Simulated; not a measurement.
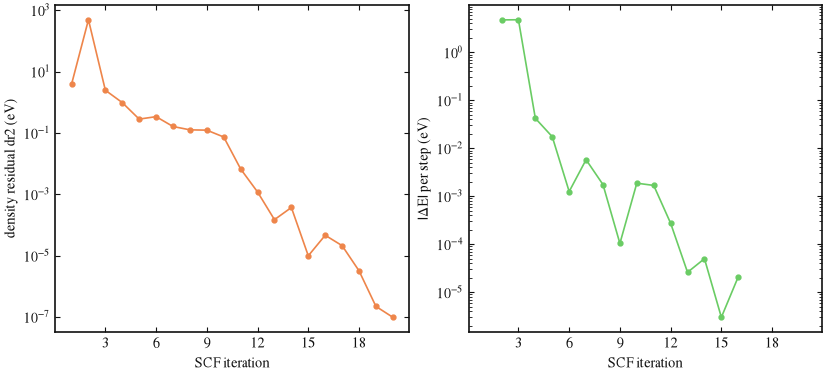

The plot shows the SCF iterations of a calculation: density residual dr2, step-to-step change of the Harris–Foulkes energy. Energy differences below 3 × 10⁻⁶ eV aren't drawn. The starting density is a sum of atomic densities corrected by a trained network.

Yb₂Ag₂N (slab, 5 atoms in the cell), run with an electronic-structure code.

```
crystal:
  lattice:
    - [3.5760826052, 0.0, 0.0]
    - [0.0, 3.5760826052, 0.0]
    - [0.0, 0.0, 24.3641239078]
  atoms:
    - { symbol: Ag, position: [0.5, 0.5, 0.3488736156] }
    - { symbol: Yb, position: [0.0, 0.0, 0.422261902] }
    - { symbol: Ag, position: [0.5, 0.5, 0.4961338063] }
    - { symbol: Yb, position: [0.0, 0.0, 0.5659273065] }
    - { symbol: "N", position: [0.5, 0.5, 0.6613545014] }
basis:
  ecutwfc: 420
kpoints:
  mp_grid: { grid: [8, 8, 1] }
hamiltonian:
  xc: revpbe
scf:
  occupations: { method: gaussian, width: 0.1 }
  n_extra_bands: 8
output:
  forces: true
  eigenvalues: true
efield:
  axis: 3
  dipole_correction: true
  ramp_width: 0.04
```

Run as:
```bash
dft run input.yaml --threads 4 --pin off --max-ram 10240MiB --backend cpu --events-out ev --progress --plain --runs-dir out
```

> How did this run end?

The run converged; it took 20 iterations. The residual falls unevenly and jumps up by a factor of two or more 3 times on the way down, most sharply at step 2 (by a factor of about 100).

> Read the residual at the first and at the last step drawn.

It starts near 4 and ends near 10⁻⁷ eV.

The run behind this (5 atoms in its input) took 8.5 s (wall time) on 4 threads of Arm Neoverse V1, with a peak memory of 0.72 GiB. The host was shared, so the time is rough. The program was a development build.
